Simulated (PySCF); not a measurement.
C$_{3}$H$_{5}$F$_{3}$Si: geometry relaxation

C$_{3}$H$_{5}$F$_{3}$Si, computed with PBE0-D3(BJ)/def2-SVP geometry optimisation, gas phase (PySCF 2.14.0).

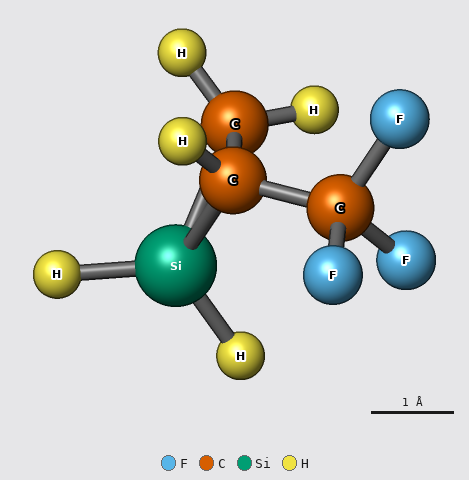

**Figure 1.** The starting structure (ball-and-stick view, seen at a tilt). Bond lengths as drawn: C–C 1.47 to 1.55 Å, C–F 1.34 to 1.39 Å, C–H 1.07 to 1.10 Å, C–Si 1.88 Å and H–Si 1.44 to 1.46 Å.

## Input
```
{"job": {"xc": "PBE0", "basis": "def2-SVP", "d3": "d3bj", "grid": 1, "shake": 0.01, "kind": "geom"}, "charge": 0, "multiplicity": 1}
F      0.891930    -0.799890    -1.582080
C      1.303560    -0.550380    -0.334420
F      1.770220    -1.727880     0.102430
F      2.421140     0.259570    -0.469640
C      0.253870     0.001220     0.542120
C     -0.549110     1.189200    -0.036660
Si    -1.552840    -0.385540     0.178510
H      0.650490     0.136280     1.554520
H     -0.673760     2.032760     0.649500
H     -0.237260     1.502180    -1.009550
H     -1.844520    -1.211730    -0.968920
H     -2.394020    -0.474070     1.365170
```

The first line tells a small driver script what to run in PySCF; the rest is the geometry in Å.

Launched with:
```bash
OMP_NUM_THREADS=1 python <driver script> task.json out
```

## Log
```
step   0  E = -705.38118807  max force = 0.037246
step   1  E = -705.38437564  max force = 0.015053
step   2  E = -705.38599881  max force = 0.006954
step   3  E = -705.38638246  max force = 0.002218
step   4  E = -705.38643066  max force = 0.001272
step   5  E = -705.38646016  max force = 0.001031
step   6  E = -705.38647982  max force = 0.001511
step   7  E = -705.38648628  max force = 0.000919
step   8  E = -705.38648614  max force = 0.000837
step   9  E = -705.38649052  max force = 0.001008
step  10  E = -705.38650292  max force = 0.001268
step  11  E = -705.38651621  max force = 0.000828
step  12  E = -705.38653011  max force = 0.000737
step  13  E = -705.38654300  max force = 0.000464
step  14  E = -705.38654863  max force = 0.000426
optimisation converged
```

## Trajectory as extended XYZ (Å, eV, eV/Å), 9 of the 15 frames kept, from step=0 to step=14
```
12
Properties=species:S:1:pos:R:3:forces:R:3 step=0 energy=-19194.39980
F     0.8919   -0.7999   -1.5821   -0.4118   0.4638  -0.2877
C     1.3036   -0.5504   -0.3344    1.9153  -0.4317  -0.6179
F     1.7702   -1.7279    0.1024   -0.0027   0.1534   0.4657
F     2.4211    0.2596   -0.4696   -1.3381  -0.5517   0.3419
C     0.2539    0.0012    0.5421   -0.0616   0.4969  -0.2009
C    -0.5491    1.1892   -0.0367   -0.1800  -0.6851   1.0150
Si   -1.5528   -0.3855    0.1785    0.8804   0.9559   0.4144
H     0.6505    0.1363    1.5545   -0.2129  -0.1389   0.0802
H    -0.6738    2.0328    0.6495   -0.1400  -0.0303   0.0084
H    -0.2373    1.5022   -1.0095    0.1411   0.2737  -0.9947
H    -1.8445   -1.2117   -0.9689   -0.2100  -0.4194  -0.5354
H    -2.3940   -0.4741    1.3652   -0.3796  -0.0867   0.3110
12
Properties=species:S:1:pos:R:3:forces:R:3 step=2 energy=-19194.53071
F     1.0921   -0.6079   -1.5836   -0.2444   0.1565  -0.2001
C     1.4170   -0.4143   -0.2977    0.1526   0.0544  -0.0332
F     1.9723   -1.5467    0.1203    0.0642  -0.2881   0.3360
F     2.3936    0.5117   -0.2919   -0.2444   0.0292   0.0913
C     0.2353   -0.0146    0.5348    0.3576   0.1285  -0.2345
C    -0.6455    1.1199   -0.0225    0.0511   0.0153   0.0590
Si   -1.5140   -0.5153    0.1168   -0.0487  -0.0040   0.0078
H     0.5223    0.0786    1.5883   -0.0455  -0.0432   0.0074
H    -0.8750    1.9333    0.6736   -0.0279  -0.0134  -0.0121
H    -0.3687    1.4858   -1.0174   -0.0294  -0.0332  -0.0241
H    -1.7642   -1.3313   -1.0933    0.0051   0.0227   0.0067
H    -2.4312   -0.7318    1.2613    0.0097  -0.0245  -0.0044
12
Properties=species:S:1:pos:R:3:forces:R:3 step=4 energy=-19194.54246
F     1.0710   -0.6014   -1.5889    0.0027  -0.0188   0.0086
C     1.4148   -0.4224   -0.3012    0.0191   0.0195   0.0281
F     1.9556   -1.5627    0.1358   -0.0140  -0.0126  -0.0244
F     2.3888    0.4991   -0.2926    0.0034  -0.0040  -0.0024
C     0.2475   -0.0067    0.5286    0.0047   0.0579  -0.0654
C    -0.6381    1.1254   -0.0221    0.0227  -0.0015   0.0488
Si   -1.5069   -0.5092    0.1212   -0.0197  -0.0158   0.0092
H     0.5304    0.0758    1.5836   -0.0246  -0.0125   0.0123
H    -0.8738    1.9364    0.6739    0.0125   0.0112  -0.0054
H    -0.3774    1.4865   -1.0231   -0.0128  -0.0157  -0.0086
H    -1.7614   -1.3133   -1.0947    0.0000   0.0002  -0.0025
H    -2.4165   -0.7401    1.2684    0.0060  -0.0080   0.0017
12
Properties=species:S:1:pos:R:3:forces:R:3 step=5 energy=-19194.54326
F     1.0706   -0.6019   -1.5934    0.0041   0.0088   0.0258
C     1.4145   -0.4251   -0.3047   -0.0017  -0.0530  -0.0040
F     1.9455   -1.5720    0.1300   -0.0178   0.0225  -0.0168
F     2.3941    0.4884   -0.2931    0.0402   0.0191  -0.0104
C     0.2498   -0.0029    0.5242   -0.0305   0.0064  -0.0319
C    -0.6361    1.1295   -0.0199    0.0040   0.0015   0.0318
Si   -1.5082   -0.5044    0.1264    0.0094  -0.0042   0.0091
H     0.5305    0.0733    1.5804   -0.0122  -0.0007   0.0087
H    -0.8640    1.9431    0.6756    0.0102   0.0129  -0.0057
H    -0.3850    1.4863   -1.0250   -0.0066  -0.0121  -0.0048
H    -1.7692   -1.3045   -1.0905   -0.0018   0.0010  -0.0069
H    -2.4087   -0.7422    1.2790    0.0027  -0.0022   0.0050
12
Properties=species:S:1:pos:R:3:forces:R:3 step=7 energy=-19194.54397
F     1.0609   -0.5890   -1.6105   -0.0003   0.0165   0.0153
C     1.4109   -0.4362   -0.3206   -0.0197  -0.0450  -0.0276
F     1.9146   -1.6011    0.0975   -0.0080   0.0162  -0.0039
F     2.4124    0.4535   -0.2995    0.0206   0.0168   0.0002
C     0.2553   -0.0007    0.5143   -0.0046  -0.0473   0.0273
C    -0.6283    1.1387   -0.0102   -0.0205   0.0156  -0.0024
Si   -1.5128   -0.4895    0.1483    0.0240   0.0086  -0.0072
H     0.5367    0.0618    1.5715    0.0121   0.0156  -0.0061
H    -0.8255    1.9647    0.6800   -0.0020  -0.0003  -0.0001
H    -0.4028    1.4789   -1.0273    0.0065  -0.0046   0.0013
H    -1.8007   -1.2742   -1.0731   -0.0073   0.0042  -0.0003
H    -2.3868   -0.7393    1.3186   -0.0006   0.0038   0.0034
12
Properties=species:S:1:pos:R:3:forces:R:3 step=9 energy=-19194.54409
F     1.0332   -0.5678   -1.6336   -0.0062  -0.0011  -0.0212
C     1.4011   -0.4509   -0.3463    0.0051   0.0518   0.0043
F     1.8829   -1.6332    0.0427    0.0103  -0.0287   0.0037
F     2.4240    0.4171   -0.3180   -0.0254  -0.0196   0.0000
C     0.2636   -0.0071    0.5093    0.0098  -0.0115   0.0353
C    -0.6162    1.1456    0.0060   -0.0045  -0.0016  -0.0287
Si   -1.5154   -0.4730    0.1759   -0.0047   0.0043  -0.0060
H     0.5605    0.0487    1.5628    0.0186   0.0032  -0.0098
H    -0.7840    1.9800    0.6937   -0.0036  -0.0100   0.0104
H    -0.4097    1.4731   -1.0193    0.0067   0.0100   0.0062
H    -1.8398   -1.2410   -1.0473   -0.0042   0.0009   0.0062
H    -2.3663   -0.7239    1.3630   -0.0017   0.0023  -0.0002
12
Properties=species:S:1:pos:R:3:forces:R:3 step=10 energy=-19194.54442
F     1.0104   -0.5585   -1.6464   -0.0054  -0.0101  -0.0275
C     1.3937   -0.4578   -0.3625    0.0199   0.0652   0.0204
F     1.8703   -1.6473    0.0101    0.0098  -0.0316   0.0002
F     2.4241    0.4019   -0.3370   -0.0322  -0.0269  -0.0024
C     0.2693   -0.0125    0.5094    0.0036   0.0234   0.0118
C    -0.6087    1.1479    0.0167    0.0096  -0.0169  -0.0262
Si   -1.5154   -0.4653    0.1897   -0.0193  -0.0025   0.0036
H     0.5811    0.0416    1.5586    0.0097  -0.0082  -0.0038
H    -0.7672    1.9806    0.7084    0.0011  -0.0074   0.0118
H    -0.4065    1.4766   -1.0091    0.0018   0.0158   0.0076
H    -1.8582   -1.2277   -1.0320    0.0017  -0.0018   0.0049
H    -2.3589   -0.7119    1.3830   -0.0003   0.0011  -0.0005
12
Properties=species:S:1:pos:R:3:forces:R:3 step=12 energy=-19194.54516
F     0.9606   -0.5461   -1.6762    0.0005  -0.0070  -0.0042
C     1.3769   -0.4721   -0.4002    0.0111   0.0045   0.0129
F     1.8408   -1.6768   -0.0581    0.0006  -0.0019  -0.0023
F     2.4230    0.3671   -0.3866   -0.0055  -0.0039  -0.0052
C     0.2823   -0.0212    0.5058   -0.0089   0.0379  -0.0212
C    -0.5917    1.1551    0.0416    0.0114  -0.0236  -0.0082
Si   -1.5154   -0.4472    0.2199   -0.0158  -0.0077   0.0125
H     0.6254    0.0220    1.5454   -0.0046  -0.0142   0.0054
H    -0.7298    1.9784    0.7488    0.0062   0.0002   0.0053
H    -0.4032    1.4961   -0.9826   -0.0033   0.0159   0.0059
H    -1.8959   -1.1993   -0.9970    0.0072  -0.0017  -0.0014
H    -2.3389   -0.6885    1.4282    0.0012   0.0015   0.0004
12
Properties=species:S:1:pos:R:3:forces:R:3 step=14 energy=-19194.54567
F     0.9406   -0.5487   -1.6896    0.0023   0.0026   0.0061
C     1.3703   -0.4781   -0.4175   -0.0109  -0.0219  -0.0072
F     1.8302   -1.6865   -0.0817   -0.0003   0.0117   0.0002
F     2.4211    0.3543   -0.4142    0.0081   0.0079  -0.0007
C     0.2874   -0.0230    0.5004    0.0025  -0.0023  -0.0028
C    -0.5851    1.1596    0.0544   -0.0020   0.0003   0.0044
Si   -1.5158   -0.4397    0.2316    0.0022  -0.0006  -0.0007
H     0.6405    0.0085    1.5371   -0.0036  -0.0014   0.0020
H    -0.7125    1.9746    0.7734    0.0014   0.0014  -0.0004
H    -0.4060    1.5149   -0.9666   -0.0006   0.0003   0.0005
H    -1.9084   -1.1853   -0.9852    0.0005   0.0013  -0.0019
H    -2.3283   -0.6831    1.4468    0.0006   0.0006   0.0003
```

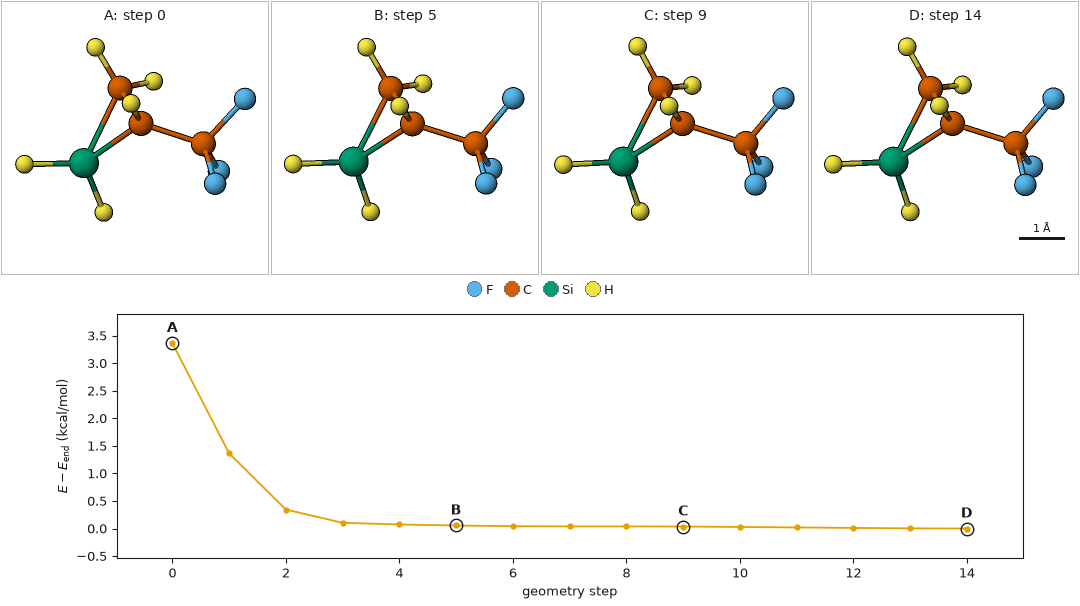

**Figure 2.** Frames of the relaxation (ball-and-stick view, seen at a tilt) above the curves, on which the letters mark them (steps are counted from 0).

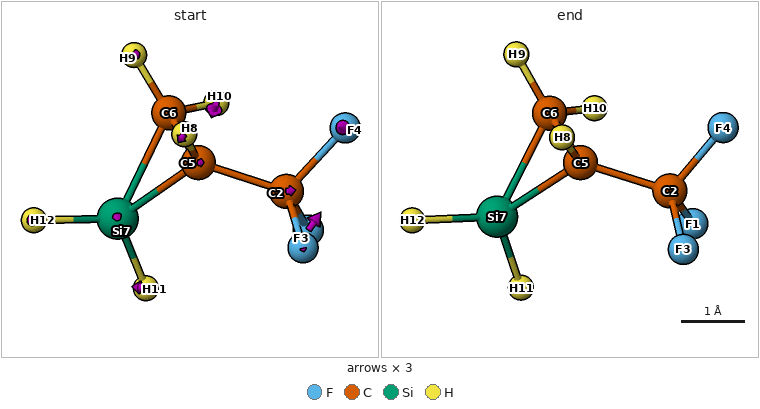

**Figure 3.** Before (left) and after (right) the relaxation, at one scale (ball-and-stick view, seen at a tilt). The pink arrows give the displacements, magnified 3 times. The largest moves after the best rigid fit, 0.13 Å, are those of F1 and H10. Largest moves by element: F 0.13 Å, H 0.12 Å, C 0.06 Å, Si 0.05 Å. Among the contacts that change: C2–F4 1.387 → 1.341 Å, Si7–H11 1.444 → 1.480 Å, C6–H10 1.069 → 1.096 Å, Si7–H12 1.457 → 1.482 Å. Among the angles that change: Si7–C5–H8 123.4° → 116.9°, Si7–C6–H10 120.4° → 116.7°, C2–C5–Si7 119.4° → 122.9°. After 14 geometry steps the energy has fallen by 3.36 kcal/mol. The largest force component goes from 1.9 to 0.022 eV/Å. (Atoms are counted from 1 in the order of the input.)

## Key numbers

- outcome: converged
- total energy: −705.386549 hartree
- dipole moment: 2.55 D
- point group: C1
- hardware: 1 CPU thread, shared host
- wall time: 99 s
- peak memory: 0.54 GiB

Hardware used: one thread of Arm Neoverse V1. The machine was shared with other jobs.
